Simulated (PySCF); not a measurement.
**C7H8: runs on many settings**

Aim: see how C7H8 (`C#CCCC#CC`) answers to the choice of functional, basis, grid and SCF options.

The runs use PySCF 2.14.0, with density-fitted response routines of our own; the level of theory stands in each step. All values are computed, except where a source is named. Atoms count from 0, in the outputs and in this text.

### Step 1. The molecule as given

15 atoms, charge 0, multiplicity 1; geometry from: GFN2-xTB.

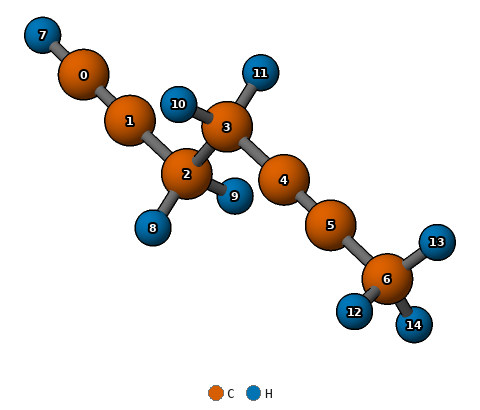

The starting geometry (carbon orange, hydrogen blue), atoms numbered; sticks join atoms by distance.

### Step 2. Shielding tensors: KT2/aug-cc-pVDZ

What the job is given:

```
{"job": {"kind": "nmr", "xc": "KT2", "basis": "aug-cc-pVDZ", "pop": true}, "charge": 0, "multiplicity": 1}
C     -3.917577     0.627427     0.171361
C     -2.820743     0.162356     0.060132
C     -1.474103    -0.352579    -0.068813
C     -0.443930     0.787129     0.022668
C      0.907811     0.277418    -0.103938
C      2.011615    -0.176278    -0.213621
C      3.355289    -0.699446    -0.343090
H     -4.887456     1.014812     0.266506
H     -1.287493    -1.081954     0.725124
H     -1.372906    -0.863564    -1.030850
H     -0.549530     1.298460     0.984388
H     -0.633475     1.516032    -0.771553
H      3.749365    -0.965756     0.637609
H      4.005986     0.051146    -0.791714
H      3.352733    -1.587212    -0.975755
```

Method: GIAO KT2/aug-cc-pVDZ NMR shielding, non-relativistic, gas phase.

The run is started by

```
OMP_NUM_THREADS=1 python probes_run.py task.json out
```

One launch serves the whole session: the jobs run in the order shown.

The log of the run:

```text
coarse grid: 12568 points
cycle   1  E = -276.2107290966  dE =  7.870e-01  |g| = 5.346e-01  |ddm| = 2.859e+01
cycle   2  E = -276.1765000696  dE =  3.423e-02  |g| = 6.278e-01  |ddm| = 6.588e+00
cycle   3  E = -276.2991325622  dE = -1.226e-01  |g| = 4.324e-02  |ddm| = 3.445e+00
cycle   4  E = -276.2996319353  dE = -4.994e-04  |g| = 1.717e-02  |ddm| = 3.429e-01
cycle   5  E = -276.2996858020  dE = -5.387e-05  |g| = 1.033e-02  |ddm| = 8.708e-02
cycle   6  E = -276.2997077198  dE = -2.192e-05  |g| = 5.179e-03  |ddm| = 3.425e-02
cycle   7  E = -276.2997147715  dE = -7.052e-06  |g| = 3.684e-04  |ddm| = 1.267e-02
final grid: 121432 points
cycle   8  E = -276.3247426429  dE = -1.590e-04  |g| = 8.523e-03  |ddm| = 1.567e+00
cycle   9  E = -276.3247299406  dE =  1.270e-05  |g| = 1.058e-02  |ddm| = 1.109e-01
cycle  10  E = -276.3247610803  dE = -3.114e-05  |g| = 3.725e-03  |ddm| = 5.637e-02
cycle  11  E = -276.3247648976  dE = -3.817e-06  |g| = 3.727e-04  |ddm| = 1.103e-02
cycle  12  E = -276.3247649310  dE = -3.346e-08  |g| = 1.694e-04  |ddm| = 1.939e-03
cycle  13  E = -276.3247649372  dE = -6.171e-09  |g| = 8.111e-05  |ddm| = 6.827e-04
cycle  14  E = -276.3247649388  dE = -1.610e-09  |g| = 2.448e-05  |ddm| = 2.279e-04
cycle  15  E = -276.3247649390  dE = -1.618e-10  |g| = 2.435e-06  |ddm| = 8.772e-05
converged SCF energy = -276.3247649390

GIAO shielding tensors (ppm)
atom      isotropic    diamagn.    paramagn.     s11        s22        s33       span
  0 C      138.116     263.554    -125.438     79.575     81.092    253.682    174.107
  1 C      121.688     237.769    -116.080     32.738     39.786    292.541    259.803
  2 C      171.841     214.358     -42.517    152.961    170.854    191.708     38.747
  3 C      170.968     229.965     -58.997    152.410    170.217    190.277     37.867
  4 C      125.782     235.658    -109.876     47.144     55.789    274.413    227.269
  5 C      127.237     261.236    -133.999     57.915     60.064    263.732    205.817
  6 C      190.554     244.533     -53.978    182.343    182.878    206.442     24.099
  7 H       30.346      36.132      -5.786     25.215     25.317     40.504     15.289
  8 H       29.034      25.831       3.203     24.227     29.738     33.138      8.911
  9 H       29.033      25.709       3.324     24.224     29.740     33.136      8.912
 10 H       28.950      24.891       4.059     24.026     29.598     33.227      9.201
 11 H       28.941      24.559       4.382     24.025     29.589     33.210      9.186
 12 H       29.666      28.816       0.850     24.697     28.080     36.221     11.524
 13 H       29.639      26.063       3.576     24.656     27.980     36.283     11.627
 14 H       29.675      30.701      -1.027     24.715     28.232     36.078     11.363
```

Wall time 49 s (1 thread of Intel Xeon Platinum 8488C, shared host); peak memory 0.73 GiB.

Shifts follow as δ = σ(reference) − σ, with reference shieldings (ppm) from runs at the same level and on the same kind of geometry: 1H TMS 31.81, 13C TMS 195.9. The references are single molecules in the gas phase. Atoms listed in one row are averaged.

```csv
atoms,environment,σ (ppm),δ (ppm)
C1,alkyne carbon,121.7,74.2
C4,alkyne carbon,125.8,70.2
C5,alkyne carbon,127.2,68.7
C0,terminal alkyne carbon,138.1,57.8
C3,propargylic sp3 CH2,171.0,25.0
C2,propargylic sp3 CH2,171.8,24.1
C6,propargylic methyl carbon,190.6,5.4
"H10, H11",hydrogen on a propargylic sp3 CH2,28.95,2.87
"H8, H9",hydrogen on a propargylic sp3 CH2,29.03,2.78
"H12, H13, H14",hydrogen on a propargylic methyl carbon,29.66,2.15
H7,hydrogen on a terminal alkyne carbon,30.35,1.47
```

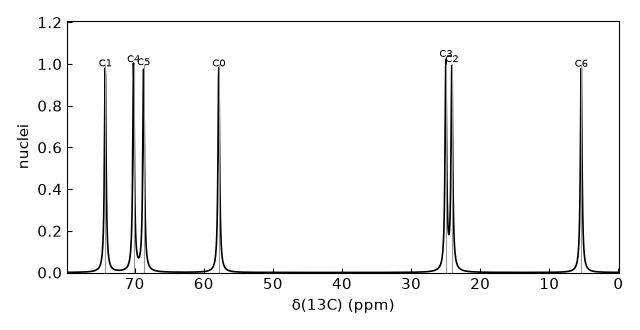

13C lines at the computed shifts, without couplings. Lines are broadened to a width of 0.28 ppm (Lorentzian).

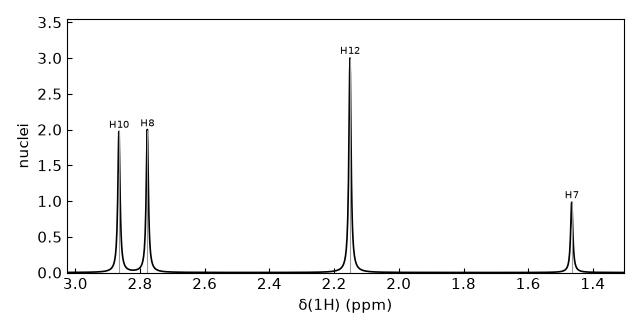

1H lines at the computed shifts, without couplings. Lines are broadened to a width of 0.01 ppm (Lorentzian).

Charges from the same density, by scheme (e):

```csv
atoms,IAO,Hirshfeld,ESP fit
C0,-0.27,-0.12,-0.57
C1,-0.03,-0.04,0.10
C2,-0.27,-0.04,-0.14
C3,-0.26,-0.05,0.08
C4,-0.09,-0.07,-0.35
C5,-0.06,-0.06,0.14
C6,-0.44,-0.09,-0.56
```

ESP fit charges:

C0 -0.57; C1 0.10; C2 -0.14; C3 0.08; C4 -0.35; C5 0.14; C6 -0.56; H7 0.34; H8 0.11; H9 0.12; H10 0.08; H11 0.08; H12 0.19; H13 0.19; H14 0.18

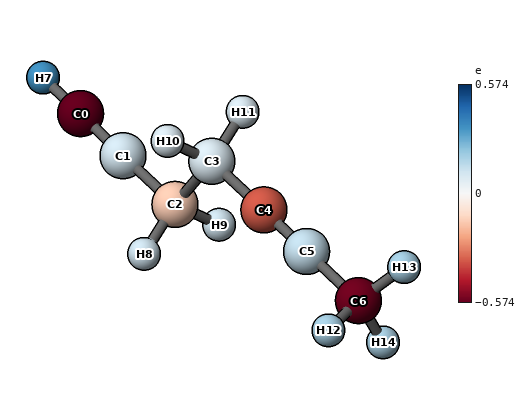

ESP fit charges, as colours on the atoms.

Mulliken charges and Mayer bond orders break down with diffuse functions, so they are left out here.

With diffuse functions Mulliken charges and Mayer bond orders lose their meaning; the other schemes are steadier.

Orbitals, density, ELF and potential are computed afterwards from the orbital file.

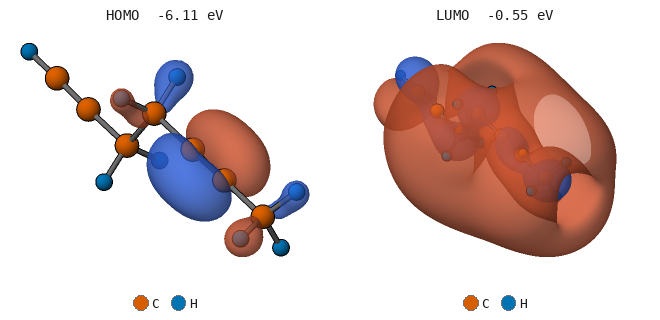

Frontier orbitals at KT2/aug-cc-pVDZ; each surface holds 70 % of the orbital's density, blue and red mark the sign. The LUMO is diffuse and is cut off by the edge of the grid.

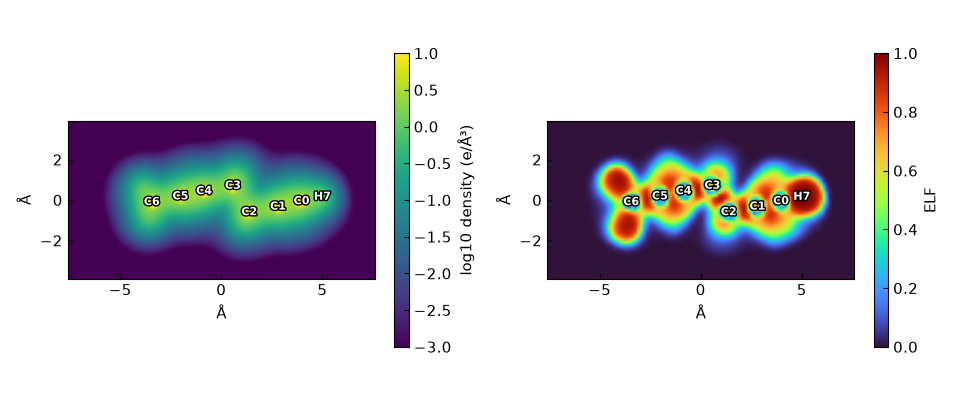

Density (left) and ELF (right) in a plane through or near 8 of the atoms.

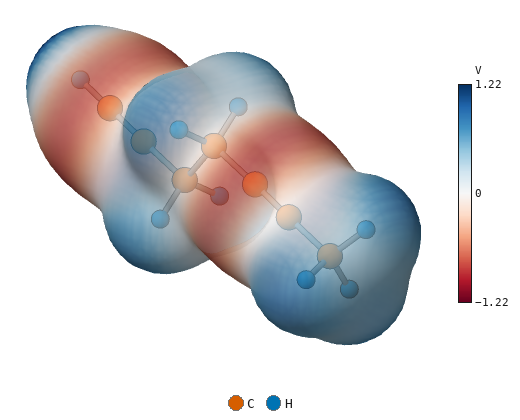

The potential that a unit positive charge feels on the 0.002 e/bohr³ surface, from -0.80 V near C0 to 1.22 V near H7.

### Step 3. Excited states and response: wB97X-D/def2-SVPD

The job, as its differences from that of step 2:

```diff
@@ -1,2 +1,2 @@
-{"job": {"kind": "nmr", "xc": "KT2", "basis": "aug-cc-pVDZ", "pop": true}, "charge": 0, "multiplicity": 1}
+{"job": {"kind": "uv", "xc": "wB97X-D", "basis": "def2-SVPD", "nstates": 12, "ntriplets": 2, "tda": false}, "charge": 0, "multiplicity": 1}
 C     -3.917577     0.627427     0.171361
```

Method: TDDFT wB97X-D/def2-SVPD, vertical, gas phase, core orbitals frozen in the response.

The log of the run:

```text
coarse grid: 12568 points
cycle   1  E = -271.0562770852  dE =  1.072e+00  |g| = 3.507e-01  |ddm| = 1.232e+01
cycle   2  E = -271.0828181132  dE = -2.654e-02  |g| = 2.040e-01  |ddm| = 2.687e+00
cycle   3  E = -271.0925248836  dE = -9.707e-03  |g| = 6.282e-02  |ddm| = 8.252e-01
cycle   4  E = -271.0932682299  dE = -7.433e-04  |g| = 3.555e-02  |ddm| = 2.350e-01
cycle   5  E = -271.0935832459  dE = -3.150e-04  |g| = 5.438e-03  |ddm| = 1.555e-01
cycle   6  E = -271.0935904633  dE = -7.217e-06  |g| = 1.537e-03  |ddm| = 3.146e-02
final grid: 121432 points
cycle   7  E = -271.1401789792  dE = -8.998e-05  |g| = 4.514e-03  |ddm| = 3.634e-01
cycle   8  E = -271.1401805930  dE = -1.614e-06  |g| = 3.869e-03  |ddm| = 3.587e-02
cycle   9  E = -271.1401839168  dE = -3.324e-06  |g| = 1.046e-03  |ddm| = 9.395e-03
cycle  10  E = -271.1401841551  dE = -2.382e-07  |g| = 3.781e-04  |ddm| = 3.437e-03
cycle  11  E = -271.1401841919  dE = -3.688e-08  |g| = 5.177e-05  |ddm| = 1.356e-03
cycle  12  E = -271.1401841928  dE = -8.512e-10  |g| = 2.329e-05  |ddm| = 2.374e-04
converged SCF energy = -271.1401841928

Static polarisability (au): isotropic 82.196, principal 58.896 62.347 125.344

Singlet excitations
state   eV       nm        f      main configurations
  1   6.6901    185.3   0.00007   H-1->L+7 0.17, H->L+3 0.16, H-1->L+2 0.16
  2   6.7657    183.3   0.00016   H-2->L+2 0.41, H-3->L+3 0.14, H-2->L+7 0.09
  3   6.9385    178.7   0.00639   H->L+2 0.18, H-1->L+3 0.17, H->L+1 0.13
  4   6.9600    178.1   0.00034   H->L+3 0.39, H->L+6 0.11, H-3->L+6 0.10
  5   7.0135    176.8   0.00125   H->L 0.22, H-2->L+3 0.21, H-3->L+2 0.18
  6   7.0612    175.6   0.00066   H-3->L+3 0.37, H->L+6 0.23, H-1->L 0.18
  7   7.0932    174.8   0.01686   H-1->L 0.66, H-1->L+1 0.09
  8   7.1597    173.2   0.01290   H->L 0.60
  9   7.7345    160.3   0.04588   H-2->L+1 0.50, H-2->L 0.41
 10   7.7830    159.3   0.05676   H-3->L 0.32, H-3->L+1 0.29, H->L+1 0.23
 11   8.2151    150.9   0.00244   H-1->L+2 0.41, H-1->L+1 0.36
 12   8.3086    149.2   0.01989   H->L+2 0.31, H->L+1 0.23, H->L+4 0.13

Triplet excitations (Tamm-Dancoff, eV): 5.6184 5.6674
```

Run time: 37 s. Hardware: 1 thread of Intel Xeon Platinum 8488C, shared host; peak memory 0.87 GiB.

The orbitals next to the gap, with their largest atomic shares:

```csv
orbital,eV,atoms
HOMO−3,-9.91,"C0 36 %, C1 35 %, C4 8 %"
HOMO−2,-9.72,"C0 41 %, C1 38 %, C2 9 %"
HOMO−1,-9.20,"C5 37 %, C4 37 %, C6 8 %"
HOMO,-9.17,"C5 32 %, C4 31 %, C3 7 %"
LUMO,2.18,"C5 15 %, C6 15 %, C4 14 %"
LUMO+1,2.56,"C0 24 %, C6 16 %, C1 13 %"
LUMO+2,2.85,"C0 20 %, C1 18 %, C6 13 %"
```

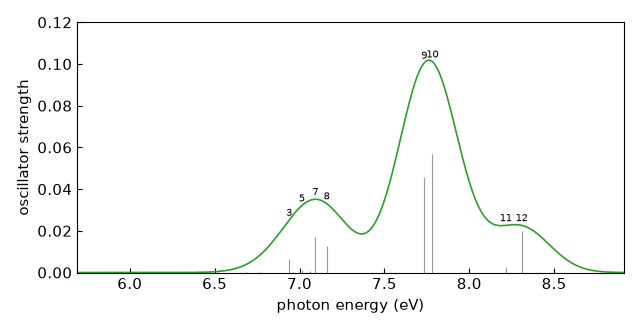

Absorption spectrum from the 12 singlet states computed; above the last one it falls off for lack of states. Lines are broadened to a width of 0.40 eV (Gaussian).

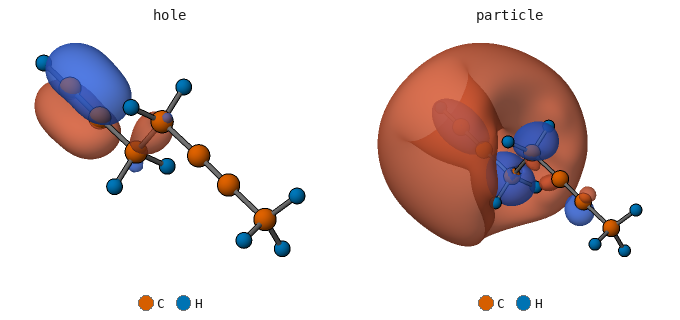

Leading natural transition orbitals of singlet state 10: the electron leaves the hole (left) for the particle orbital (right).

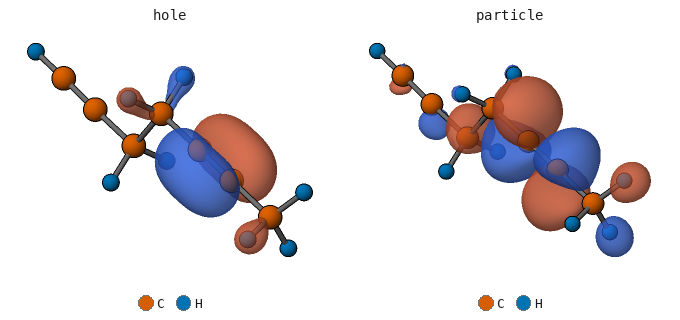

Leading natural transition orbitals of singlet state 1: the electron leaves the hole (left) for the particle orbital (right).

Further results of this job:

```csv
property,computed
dipole moment (D),0.95
polarisability (Å³),12.18
HOMO–LUMO gap (eV),11.35
−ε(HOMO) (eV),9.17
```

[end of part 1 of 2]
